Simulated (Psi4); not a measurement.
**UPBE/aug-cc-pVQZ (density fitting, sweep point 3) run of MgBr (SMILES [Mg][Br])**

Aim: the vertical doublet–quartet gap of MgBr at UPBE/aug-cc-pVQZ (density fitting, sweep point 3), from 2 runs. 

The results are computed with Psi4 1.11.

2 further runs of the same task are left out: 2 that didn't finish.

**1. The molecule**

The species is MgBr (2 atoms), meant as a doublet with charge 0. As SMILES, `[Mg][Br]`. Geometry: relaxed at PBE0-D4/def2-TZVP.

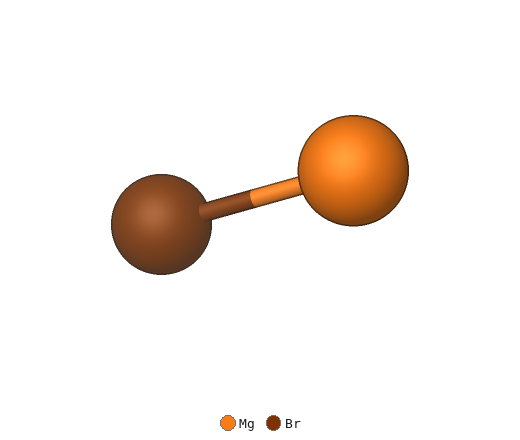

Viewed from a chosen angle; magnesium orange, bromine brown.

**2. A single-point energy at UPBE/aug-cc-pVQZ (density fitting, sweep point 3)**

calc.inp

```
memory 1.6 GB

molecule m {
  0 2
  Mg    -1.87952160     0.57901208    -0.98095683
  Br     1.93526852    -0.69258462     0.98870471
  units au
  symmetry c1
}

set globals {
  basis                aug-cc-pVQZ
  reference            uks
  puream               true
  scf_type             df
  dft_radial_points    99
  dft_spherical_points 590
  maxiter              150
}

e_tot = energy("pbe")
print_variables()
```

The run is started by

```bash
$ psi4 calc.inp calc.out -n 1
```

calc.out (excerpt; [...] marks lines left out):

```text
[...]
  Running in c1 symmetry.
[...]
  Nuclear repulsion =   93.799673156051952
[...]
  Multiplicity = 2
[...]
  Nalpha       = 24
  Nbeta        = 23
[...]
    Number of basis functions: 177
[...]
   @DF-UKS iter   1: -2773.33658443796276   -1.17842e+00   9.68320e-03 DIIS/ADIIS
[...]
   @DF-UKS iter   8: -2773.82656408320463   -9.25490e-07   9.95724e-07 DIIS
[...]
   @S^2 Observed:                7.506948797E-01
[...]
    Orbital Energies [Eh]
    ---------------------
    Alpha Occupied:
       1A   -480.983032     2A    -61.784452     3A    -55.697475
       4A    -55.696289     5A    -55.696289     6A    -46.300532
       7A     -8.376330     8A     -6.247452     9A     -6.243924
      10A     -6.243924    11A     -2.984739    12A     -2.451415
      13A     -2.450348    14A     -2.450348    15A     -2.447626
      16A     -2.447624    17A     -1.778125    18A     -1.778125
      19A     -1.774498    20A     -0.665355    21A     -0.294069
      22A     -0.245734    23A     -0.245734    24A     -0.181035
    Alpha Virtual:
      25A     -0.067356    26A     -0.067356    27A     -0.022656
[...]
  @DF-UKS Final Energy: -2773.82656408320463
   => Energetics <=
    Nuclear Repulsion Energy =             93.7996731560519521
    One-Electron Energy =               -4049.4660838512454575
    Two-Electron Energy =                1289.1066896052229822
    DFT Exchange-Correlation Energy =    -107.2668429932340928
    Empirical Dispersion Energy =           0.0000000000000000
    VV10 Nonlocal Energy =                  0.0000000000000000
    Total Energy =                      -2773.8265640832046302
[...]
 Multipole Moments:
 ------------------------------------------------------------------------------------
     Multipole            Electronic (a.u.)      Nuclear  (a.u.)        Total (a.u.)
 ------------------------------------------------------------------------------------
 L = 1.  Multiply by 2.5417464519 to convert [e a0] to [Debye]
 Dipole X            :          0.0000000            0.0000000            0.0000000
 Dipole Y            :         -0.0000000            0.0000000           -0.0000000
 Dipole Z            :          3.4012355           -4.6795368           -1.2783012
 Magnitude           :                                                    1.2783012
[...]
```

It took 17 s on 1 thread of Intel Xeon Platinum 8488C (Sapphire Rapids), shared host; peak memory 1.2 GiB.

**3. The quartet, same level**

brmg.dat

```
memory 1600 mb

molecule {
  0 4
  Mg    -1.87952160     0.57901208    -0.98095683
  Br     1.93526852    -0.69258462     0.98870471
  units au
  symmetry c1
}

set {
  basis                aug-cc-pVQZ
  reference            uks
  puream               true
  scf_type             df
  dft_radial_points    99
  dft_spherical_points 590
  maxiter              150
}

E = energy('pbe')
```

The run is started by

```bash
$ psi4 -n 1 brmg.dat brmg.out
```

brmg.out (excerpt; [...] marks lines left out):

```text
[...]
  Running in c1 symmetry.
[...]
  Nuclear repulsion =   93.799673156051952
[...]
  Multiplicity = 4
[...]
  Nalpha       = 25
  Nbeta        = 22
[...]
    Number of basis functions: 177
[...]
   @DF-UKS iter   1: -2773.27691576163033   -1.11875e+00   8.83192e-03 ADIIS/DIIS
[...]
   @DF-UKS iter  12: -2773.61532368371627   -6.05954e-07   2.31543e-07 DIIS
[...]
   @S^2 Observed:                3.752853599E+00
[...]
    Orbital Energies [Eh]
    ---------------------
    Alpha Occupied:
       1A   -481.130960     2A    -61.930632     3A    -55.848168
       4A    -55.841415     5A    -55.840809     6A    -46.276258
       7A     -8.522863     8A     -6.404561     9A     -6.386394
      10A     -6.384394    11A     -2.963236    12A     -2.606040
      13A     -2.601976    14A     -2.600381    15A     -2.586821
      16A     -2.586763    17A     -1.756931    18A     -1.756554
      19A     -1.752855    20A     -0.805803    21A     -0.400878
      22A     -0.391407    23A     -0.356898    24A     -0.173468
      25A     -0.080053
    Alpha Virtual:
[...]
  @DF-UKS Final Energy: -2773.61532368371627
   => Energetics <=
    Nuclear Repulsion Energy =             93.7996731560519521
    One-Electron Energy =               -4044.6299676812013786
    Two-Electron Energy =                1284.4127465904912242
    DFT Exchange-Correlation Energy =    -107.1977757490582235
    Empirical Dispersion Energy =           0.0000000000000000
    VV10 Nonlocal Energy =                  0.0000000000000000
    Total Energy =                      -2773.6153236837162694
[...]
 Multipole Moments:
 ------------------------------------------------------------------------------------
     Multipole            Electronic (a.u.)      Nuclear  (a.u.)        Total (a.u.)
 ------------------------------------------------------------------------------------
 L = 1.  Multiply by 2.5417464519 to convert [e a0] to [Debye]
 Dipole X            :         -0.0000000            0.0000000           -0.0000000
 Dipole Y            :          0.0000000            0.0000000            0.0000000
 Dipole Z            :          5.9438157           -4.6795368            1.2642789
 Magnitude           :                                                    1.2642789
[...]
```

Run time: 21 s. Hardware: 1 thread of Intel Xeon Platinum 8488C (Sapphire Rapids), shared host; peak memory 1.2 GiB.

**4. Outcome**

Level: UPBE/aug-cc-pVQZ (density fitting, sweep point 3).

```
                                        quantity           value
                           doublet: total energy  -2773.82656 Eh
                          doublet: dipole moment          3.25 D
     doublet: HOMO energy (highest over α and β)        -4.93 eV
      doublet: LUMO energy (lowest over α and β)        -3.63 eV
                                   doublet: ⟨S²⟩           0.751
                           quartet: total energy  -2773.61532 Eh
                          quartet: dipole moment          3.21 D
     quartet: HOMO energy (highest over α and β)        -2.18 eV
                                   quartet: ⟨S²⟩           3.753
vertical energy of the quartet above the doublet        5.748 eV
```

In words: At this shape the quartet lies 5.75 eV (555 kJ/mol) above the doublet.
